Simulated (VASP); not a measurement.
**1T-TiSTe, 2 layers, AB: relaxation and electronic structure**

Wanted: how 1T-TiSTe, 2 layers, AB relaxes, and what it costs to take an electron out.

Method: r2SCAN, no spin polarisation; plane waves and PAW (Te, Ti, S), in VASP 6.6.1.

### Step 1. The starting structure

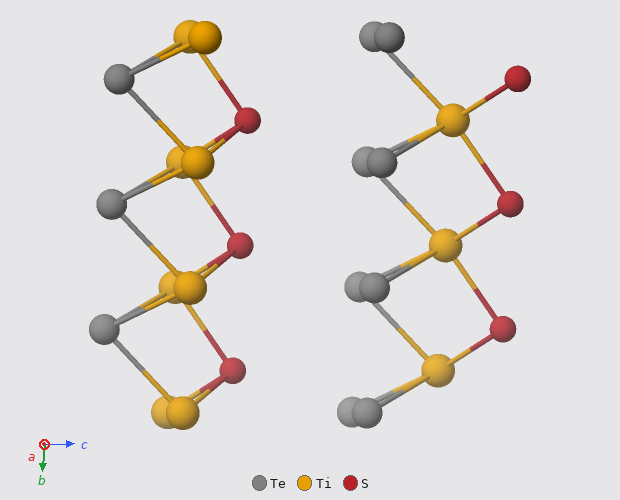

The cell as given, from the side, with the c axis across the page (tellurium grey, titanium orange, sulfur red). 1×3×1 cells are drawn. Bonds to atoms that aren't drawn are left out. Some periodic images of atoms are drawn too.

The cell holds 6 atoms: 2 Te, 2 Ti and 2 S. Cell: a = 3.580 Å, b = 3.580 Å, c = 26.893 Å, α = 90.0°, β = 90.0°, γ = 120.0°. Vacuum lies along c.

Structure file:

```xyz
6
Lattice="3.5800 0.0000 0.0000 -1.7900 3.1004 0.0000 0.0000 0.0000 26.8935" Properties=species:S:1:pos:R:3
Te    1.7900    1.0335    8.5000
Te    0.0000    0.0000   15.0217
Ti    0.0000    0.0000   10.4477
Ti    0.0000    2.0669   16.9694
S     0.0000    2.0669   11.8717
S     1.7900    1.0335   18.3935
```

### Step 2. Surface relaxation

All atoms relax at the fixed cell.

Input file INCAR:

```
SYSTEM = TiTeS
PREC = Normal
ENCUT = 300
EDIFF = 1E-05
NELM = 120
ISMEAR = -1
SIGMA = 0.05
LREAL = .FALSE.
ALGO = Normal
METAGGA = R2SCAN
LASPH = .TRUE.
NBANDS = 22
LORBIT = 11
LWAVE = .FALSE.
LCHARG = .FALSE.
KPAR = 2
IBRION = 2
NSW = 40
ISIF = 2
EDIFFG = -0.03
POTIM = 0.4
MAXMIX = 40
IDIPOL = 3
LDIPOL = .TRUE.
DIPOL = 0.5 0.5 0.503
```

Input file POSCAR:

```
TiTeS
1.0
    3.5800000000      0.0000000000      0.0000000000
   -1.7900000000      3.1003709455      0.0000000000
    0.0000000000      0.0000000000     26.8934986580
Te Ti S
2 2 2
Direct
    0.6666666667      0.3333333333      0.3160615176
    0.0000000000      0.0000000000      0.5585643400
    0.0000000000      0.0000000000      0.3884835705
    0.3333333333      0.6666666667      0.6309863930
    0.3333333333      0.6666666667      0.4414356600
    0.6666666667      0.3333333333      0.6839384824
```

Input file KPOINTS:

```
Automatic mesh
0
Gamma
9 9 1
0 0 0
```

The projector-augmented-wave data sets are Te, Ti and S (PBE family, release 64).

Started as:

```bash
$ mpirun -np 2 vasp_std
```

Output:

```text
[banner, memory and clock lines left out]
running    2 mpi-ranks, on    1 nodes
 distrk:  each k-point on    1 cores,    2 groups
 distr:  one band on    1 cores,    1 groups

 POSCAR found type information on POSCAR TeTiS
 POSCAR found :  3 types and       6 ions
|                                                                             |
|               ----> ADVICE to this user running VASP <----                  |
|                                                                             |
|     You enforced a specific xc type in the INCAR file but a different       |
|     [... a line on the potential file left out ...]
|     I HOPE YOU KNOW WHAT YOU ARE DOING!                                     |
|                                                                             |

 LDA part: xc-table for (None), standard interpolation
 POSCAR, INCAR and KPOINTS ok, starting setup
 FFT: planning ... GRIDC
 FFT: planning ... GRID_SOFT
 FFT: planning ... GRID
 WAVECAR not read
 entering main loop
       N       E                     dE             d eps       ncg     rms          rms(c)
DAV:   1     0.134970819314E+03    0.13497E+03   -0.80946E+03   528   0.738E+02
DAV:   2    -0.784461627850E+02   -0.21342E+03   -0.20663E+03   766   0.199E+02
DAV:   3    -0.108732491816E+03   -0.30286E+02   -0.29646E+02   682   0.812E+01
DAV:   4    -0.109882663961E+03   -0.11502E+01   -0.11448E+01   670   0.188E+01
DAV:   5    -0.109922856460E+03   -0.40192E-01   -0.40015E-01   736   0.352E+00    0.201E+01
DAV:   6    -0.102823884322E+03    0.70990E+01   -0.71729E+01   750   0.453E+01    0.189E+01
DAV:   7    -0.100902408011E+03    0.19215E+01   -0.77710E+01   856   0.641E+01    0.112E+01
DAV:   8    -0.103089429554E+03   -0.21870E+01   -0.51105E+01   864   0.290E+01    0.109E+01
DAV:   9    -0.100395528635E+03    0.26939E+01   -0.42481E+01   848   0.288E+01    0.567E+00
DAV:  10    -0.995377291981E+02    0.85780E+00   -0.43182E+00   728   0.117E+01    0.380E+00
DAV:  11    -0.990431866894E+02    0.49454E+00   -0.10954E+00   744   0.634E+00    0.305E+00
DAV:  12    -0.990152985857E+02    0.27888E-01   -0.46112E-01   696   0.326E+00    0.185E+00
DAV:  13    -0.989985957782E+02    0.16703E-01   -0.10111E-01   728   0.176E+00    0.148E+00
DAV:  14    -0.989921756689E+02    0.64201E-02   -0.62358E-02   780   0.140E+00    0.965E-01
DAV:  15    -0.989896373495E+02    0.25383E-02   -0.13690E-01   748   0.184E+00    0.699E-01
DAV:  16    -0.989871118719E+02    0.25255E-02   -0.41206E-02   714   0.976E-01    0.407E-01
DAV:  17    -0.989901089371E+02   -0.29971E-02   -0.76068E-03   712   0.434E-01    0.475E-01
DAV:  18    -0.989899811885E+02    0.12775E-03   -0.70099E-02   784   0.121E+00    0.457E-01
DAV:  19    -0.989876634229E+02    0.23178E-02   -0.69202E-03   714   0.472E-01    0.195E-01
DAV:  20    -0.989873147857E+02    0.34864E-03   -0.49605E-03   764   0.381E-01    0.995E-02
DAV:  21    -0.989874623645E+02   -0.14758E-03   -0.63592E-04   674   0.162E-01    0.996E-02
DAV:  22    -0.989878517760E+02   -0.38941E-03   -0.63473E-04   762   0.136E-01    0.109E-01
DAV:  23    -0.989877108783E+02    0.14090E-03   -0.47410E-04   784   0.104E-01    0.521E-02
DAV:  24    -0.989878521562E+02   -0.14128E-03   -0.71513E-04   768   0.112E-01    0.339E-02
DAV:  25    -0.989880057391E+02   -0.15358E-03   -0.10114E-04   588   0.568E-02    0.385E-02
DAV:  26    -0.989880925735E+02   -0.86834E-04   -0.16369E-05   418   0.219E-02    0.433E-02
DAV:  27    -0.989880753289E+02    0.17245E-04   -0.63195E-05   480   0.346E-02    0.210E-02
DAV:  28    -0.989880802683E+02   -0.49394E-05   -0.54158E-06   300   0.131E-02
   1 F= -.98988080E+02 E0= -.98975811E+02  d E =-.989881E+02
 curvature:   0.00 expect dE= 0.000E+00 dE for cont linesearch  0.000E+00
 trial: gam= 0.00000 g(F)=  0.358E+00 g(S)=  0.000E+00 ort = 0.000E+00 (trialstep = 0.100E+01)
 search vector abs. value=  0.358E+00
 bond charge predicted
       N       E                     dE             d eps       ncg     rms          rms(c)
DAV:   1    -0.991714807345E+02   -0.18341E+00   -0.13213E+01   528   0.171E+01    0.275E+00
DAV:   2    -0.999001013150E+02   -0.72862E+00   -0.32242E+00   746   0.970E+00    0.566E+00
DAV:   3    -0.992651729731E+02    0.63493E+00   -0.37623E+00   782   0.117E+01    0.178E+00
DAV:   4    -0.992820464569E+02   -0.16873E-01   -0.30739E-01   672   0.306E+00    0.129E+00
DAV:   5    -0.992886082336E+02   -0.65618E-02   -0.17977E-01   768   0.176E+00    0.135E+00
DAV:   6    -0.992807507754E+02    0.78575E-02   -0.36800E-02   654   0.111E+00    0.104E+00
DAV:   7    -0.992701677170E+02    0.10583E-01   -0.26686E-01   750   0.236E+00    0.599E-01
DAV:   8    -0.992644415041E+02    0.57262E-02   -0.55549E-02   722   0.115E+00    0.284E-01
DAV:   9    -0.992650318243E+02   -0.59032E-03   -0.85310E-03   720   0.491E-01    0.187E-01
DAV:  10    -0.992651889211E+02   -0.15710E-03   -0.54597E-04   630   0.135E-01    0.183E-01
DAV:  11    -0.992657648401E+02   -0.57592E-03   -0.12258E-03   564   0.200E-01    0.903E-02
DAV:  12    -0.992666672993E+02   -0.90246E-03   -0.32188E-03   738   0.316E-01    0.116E-01
DAV:  13    -0.992665274291E+02    0.13987E-03   -0.10338E-03   718   0.190E-01    0.634E-02
DAV:  14    -0.992665263265E+02    0.11026E-05   -0.10775E-04   732   0.595E-02    0.450E-02
DAV:  15    -0.992669090164E+02   -0.38269E-03   -0.94355E-04   788   0.146E-01    0.112E-01
DAV:  16    -0.992668374345E+02    0.71582E-04   -0.33325E-04   724   0.953E-02    0.797E-02
DAV:  17    -0.992668630876E+02   -0.25653E-04   -0.68134E-05   616   0.403E-02    0.586E-02
DAV:  18    -0.992668810657E+02   -0.17978E-04   -0.26537E-05   500   0.330E-02    0.457E-02
DAV:  19    -0.992668676709E+02    0.13395E-04   -0.33813E-05   272   0.314E-02    0.265E-02
DAV:  20    -0.992668731133E+02   -0.54425E-05   -0.19684E-05   414   0.159E-02
   2 F= -.99266873E+02 E0= -.99254849E+02  d E =-.278793E+00
[...]
3 F= -.99380047E+02 E0= -.99371318E+02  d E =-.391967E+00
[...]
4 F= -.99429915E+02 E0= -.99422547E+02  d E =-.498676E-01
[...]
5 F= -.99432795E+02 E0= -.99425710E+02  d E =-.527483E-01
[...]
6 F= -.99432794E+02 E0= -.99425739E+02  d E =-.527470E-01
 curvature:  -0.87 expect dE=-0.789E-04 dE for cont linesearch -0.728E-05
 ZBRENT: bracketing found
 ZBRENT: accuracy reached
 trial: gam= 0.00453 g(F)=  0.907E-04 g(S)=  0.000E+00 ort =-0.795E-03 (trialstep = 0.130E+01)
 search vector abs. value=  0.851E-04
 bond charge predicted
       N       E                     dE             d eps       ncg     rms          rms(c)
DAV:   1    -0.994328724389E+02   -0.74234E-04   -0.48389E-03   528   0.324E-01    0.360E-02
DAV:   2    -0.994328767891E+02   -0.43502E-05   -0.22739E-04   636   0.975E-02    0.288E-02
DAV:   3    -0.994328616865E+02    0.15103E-04   -0.49951E-05   416   0.458E-02    0.161E-02
DAV:   4    -0.994328892063E+02   -0.27520E-04   -0.16085E-05   362   0.287E-02    0.123E-02
DAV:   5    -0.994328931856E+02   -0.39792E-05   -0.29911E-05   264   0.360E-02
   7 F= -.99432893E+02 E0= -.99425826E+02  d E =-.990274E-04
 trial-energy change:   -0.000099  1 .order   -0.000096   -0.000113   -0.000079
 step:   4.3489(harm=  4.3489)  dis= 0.00569  next Energy=   -99.432984 (dE=-0.189E-03)
 reached required accuracy - stopping structural energy minimisation
```

Elapsed: 6.1 min, on 2 MPI ranks of AMD EPYC 7R43, shared host; peak memory 0.35 GiB.

Lines that name or quote the potential files are left out of all logs, and their timing lines are given in words.

OUTCAR, selected parts (step 2):

```text
ion  position               nearest neighbor table
   1  0.667  0.333  0.316-   3 2.84   3 2.84   3 2.84
   2  0.000  0.000  0.559-   4 2.84   4 2.84   4 2.84
   3  0.000  0.000  0.388-   5 2.51   5 2.51   5 2.51   1 2.84   1 2.84   1 2.84
   4  0.333  0.667  0.631-   6 2.51   6 2.51   6 2.51   2 2.84   2 2.84   2 2.84
   5  0.333  0.667  0.441-   3 2.51   3 2.51   3 2.51
   6  0.667  0.333  0.684-   4 2.51   4 2.51   4 2.51

  LATTYP: Found a hexagonal cell.
 ALAT       =     3.5800000000
 C/A-ratio  =     7.5121504631

 Subroutine GETGRP returns: Found  6 space group operations
 (whereof  6 operations were pure point group operations)

The static configuration has the point symmetry C_3v.

 Found     12 irreducible k-points:

   k-points           NKPTS =     12   k-points in BZ     NKDIM =     12   number of bands    NBANDS=     22

   dimension x,y,z NGX =    16 NGY =   16 NGZ =  120
   dimension x,y,z NGXF=    32 NGYF=   32 NGZF=  240

   ENCUT  =  300.0 eV  22.05 Ry    4.70 a.u.   5.06  5.06 37.98*2*pi/ulx,y,z

   NELECT =      32.0000    total number of electrons

 k-points in reciprocal lattice and weights: Automatic mesh
   0.00000000  0.00000000  0.00000000       0.012
   0.11111111  0.00000000  0.00000000       0.074
   0.22222222 -0.00000000  0.00000000       0.074
   0.33333333  0.00000000  0.00000000       0.074
   0.44444444 -0.00000000  0.00000000       0.074
   0.11111111  0.11111111  0.00000000       0.074
   0.22222222  0.11111111  0.00000000       0.148
   0.33333333  0.11111111  0.00000000       0.148
   0.44444444  0.11111111  0.00000000       0.074
   0.22222222  0.22222222  0.00000000       0.074
   0.33333333  0.22222222  0.00000000       0.148
   0.33333333  0.33333333  0.00000000       0.025

 dipolmoment           0.000000      0.000000      0.024624 electrons x Angstroem

 average (electrostatic) potential at core
       1 -99.4970       2 -99.4783       3 -34.7677       4 -34.7656       5 -95.0258
       6 -95.0033

 E-fermi :  -0.3271

 k-point     1 :       0.0000    0.0000    0.0000
  band No.  band energies     occupation
    ...
      8      -3.7364      2.00000
      9      -3.7281      2.00000
     10      -3.7281      2.00000
     11      -2.8655      2.00000
     12      -2.0310      2.00000
     13      -0.1399      0.04624
     14      -0.1399      0.04624
     15      -0.1343      0.04145
     16      -0.1343      0.04145
     17       0.4991      0.00000
    ...

 k-point     2 :       0.1111    0.0000    0.0000
  band No.  band energies     occupation
    ...
     12      -1.8688      2.00000
     13      -0.9518      1.99999
     14      -0.8992      1.99998
     15      -0.5302      1.96621
     16      -0.5014      1.94064
     17       0.1892      0.00007
     18       0.2312      0.00003
     19       0.8049      0.00000
     20       0.8605      0.00000
     21       1.1216      0.00000
    ...

 k-point     3 :       0.2222   -0.0000    0.0000
  band No.  band energies     occupation
    ...
     12      -2.6566      2.00000
     13      -2.0679      2.00000
     14      -1.7346      2.00000
     15      -1.0050      2.00000
     16      -0.9667      1.99999
     17      -0.0230      0.00456
     18       0.0506      0.00105
     19       0.9453      0.00000
     20       0.9917      0.00000
     21       1.0456      0.00000
    ...

  Total        0.6507178      0.6507178      0.2553984      0.0000000      0.0000000      0.0000000
  in kB        3.4926840      3.4926840      1.3708336      0.0000000      0.0000000      0.0000000
  external PRESSURE =       2.7854005 kB  Pullay stress =       0.0000000 kB

  energy-cutoff  :      300.00
  volume of cell :      298.50
      direct lattice vectors                 reciprocal lattice vectors
     3.580000000  0.000000000  0.000000000     0.279329609  0.161271025  0.000000000
    -1.790000000  3.100370945  0.000000000     0.000000000  0.322542050  0.000000000
     0.000000000  0.000000000 26.893498658     0.000000000  0.000000000  0.037183708

 POSITION                                       TOTAL-FORCE (eV/Angst)
 -----------------------------------------------------------------------------------
      1.79000      1.03346      8.61351        -0.000000     -0.000000     -0.023067
      0.00000      0.00000     15.14927        -0.000000     -0.000000      0.008202
      0.00000      0.00000     10.48211        -0.000000      0.000000     -0.011886
     -0.00000      2.06691     17.02133        -0.000000      0.000000      0.018118
     -0.00000      2.06691     11.70402         0.000000      0.000000     -0.009658
      1.79000      1.03346     18.23387         0.000000     -0.000000      0.018291
 -----------------------------------------------------------------------------------
    total drift:                               -0.000005     -0.000026      0.003748

  FREE ENERGIE OF THE ION-ELECTRON SYSTEM (eV)
  ---------------------------------------------------
  free  energy   TOTEN  =       -99.4328931856 eV

  energy  without entropy=      -99.4187582650  energy(sigma->0) =      -99.42582573

 reached required accuracy - stopping structural energy minimisation

 vacuum level on the upper side and lower side of the slab         4.880         4.453

 total charge
# of ion       s       p       d       tot
------------------------------------------
    1        1.398   2.023   0.039   3.460
    2        1.401   2.014   0.040   3.455
    3        0.418   0.681   2.393   3.493
    4        0.420   0.685   2.394   3.499
    5        1.339   2.427   0.000   3.767
    6        1.339   2.430   0.000   3.768
--------------------------------------------------
tot          6.315  10.260   4.866  21.441

[... 3 further parts left out ...]
```

CONTCAR:

```
TiTeS
   1.00000000000000
     3.5800000000000001    0.0000000000000000    0.0000000000000000
    -1.7900000000000000    3.1003709454999999    0.0000000000000000
     0.0000000000000000    0.0000000000000000   26.8934986579999986
  Te              Ti              S
     2     2     2
Direct
     0.6666666667000030    0.3333333332999970    0.3202821403708683
     0.0000000000000000    0.0000000000000000    0.5633061727466836
     0.0000000000000000    0.0000000000000000    0.3897637377794423
     0.3333333332999970    0.6666666667000030    0.6329160367771977
     0.3333333332999970    0.6666666667000030    0.4351988175655397
     0.6666666667000030    0.3333333332999970    0.6780030582602690
```

This run has no spin polarisation, although Ti can carry a moment. The PAW data sets were made with PBE, which is usual practice but a small mismatch for other functionals. The data set Ti keeps the semicore shell frozen, which is cheaper and a little less accurate. The run keeps the 6 symmetry operations of its start, so it cannot find a distortion of lower symmetry.

Relaxation path:

```tsv
step	energy less that of the first step (eV)	largest force (eV/Å)
1	0.0000	1.7678
2	-0.2788	0.9928
3	-0.3920	0.7028
4	-0.4418	0.1806
5	-0.4447	0.0370
6	-0.4447	0.0350
7	-0.4448	0.0231
```

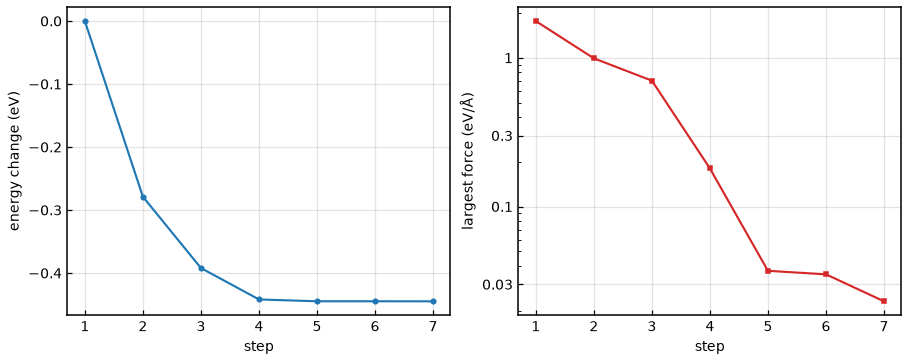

Energy and largest force along the relaxation.

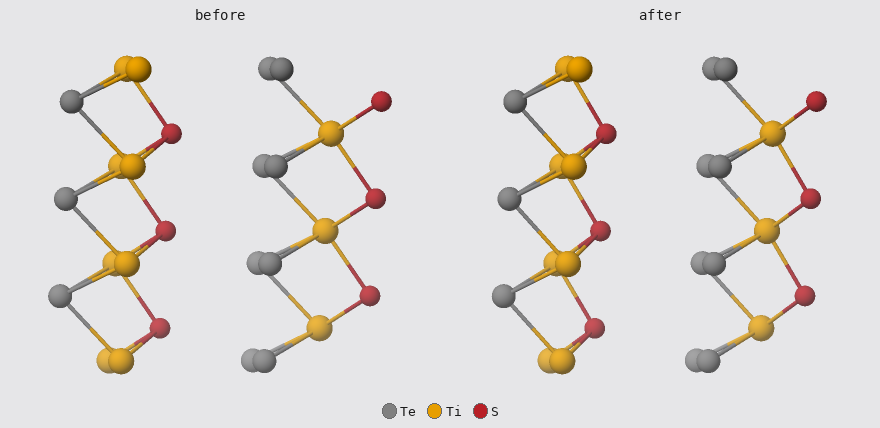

Before and after, at one scale. Bonds to atoms that aren't drawn are left out.

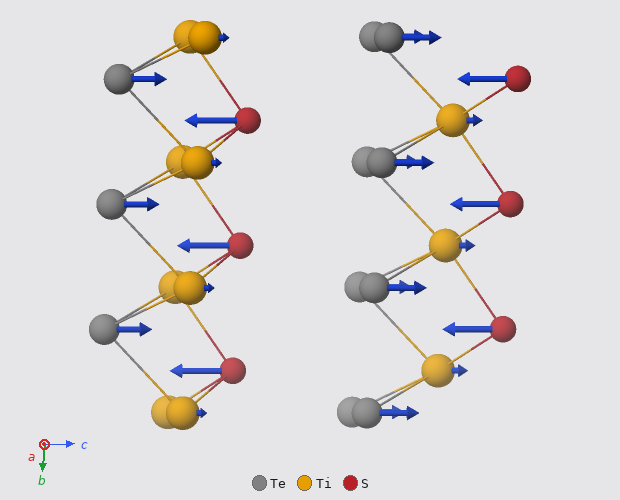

Displacements in the relaxation, exaggerated; the longest in the cell stands for 0.17 Å. Bonds to atoms that aren't drawn are left out. 1×3×1 cells are drawn. Some periodic images of atoms are drawn too.

The atoms that moved most (Å):

```tsv
atom	dx	dy	dz	length
S5	0.000	0.000	-0.168	0.168
S6	0.000	0.000	-0.160	0.160
Te2	0.000	0.000	0.128	0.128
Te1	0.000	0.000	0.114	0.114
Ti4	0.000	0.000	0.052	0.052
Ti3	0.000	0.000	0.034	0.034
```

Final coordinates:

```xyz
6
Lattice="3.5800 0.0000 0.0000 -1.7900 3.1004 0.0000 0.0000 0.0000 26.8935" Properties=species:S:1:pos:R:3
Te    1.7900    1.0335    8.6135
Te    0.0000    0.0000   15.1493
Ti    0.0000    0.0000   10.4821
Ti    0.0000    2.0669   17.0213
S     0.0000    2.0669   11.7040
S     1.7900    1.0335   18.2339
```

This step gave:

```
electronic cycles       : 86
electrons               : 32
free energy (TOTEN)     : -99.4329 eV
energy at zero smearing : -99.4258 eV
Fermi energy            : -0.3271 eV
metallic                : yes
dipole moment           : 0, 0, 0.02462 e·Å
```

The run ended after 7 ionic steps, 0.445 eV below its first step, once the forces on the free atoms met EDIFFG = -0.03.

VASP counts the dipole in electrons times Å, so a positive number points the physical dipole along −c.

[end of part 1 of 3]

[Lines on the potential files, build, host, timing and source positions are cut from VASP's logs without a mark.]

[Logs are printed without paths, hosts, clocks, repeated set-up lines and the standing remarks that a program may print on its own settings, such as how far it seeks lower states.]

[Hosts, paths, dates, database ids (printed as entryN), source tags and the programs' standing remarks are cut or masked in the printed files.]

[Runs that stopped without an error message from VASP are left out.]

[In band tables of VASP the shares of atoms and orbitals are scaled to a sum of 1 inside the atoms' spheres.]
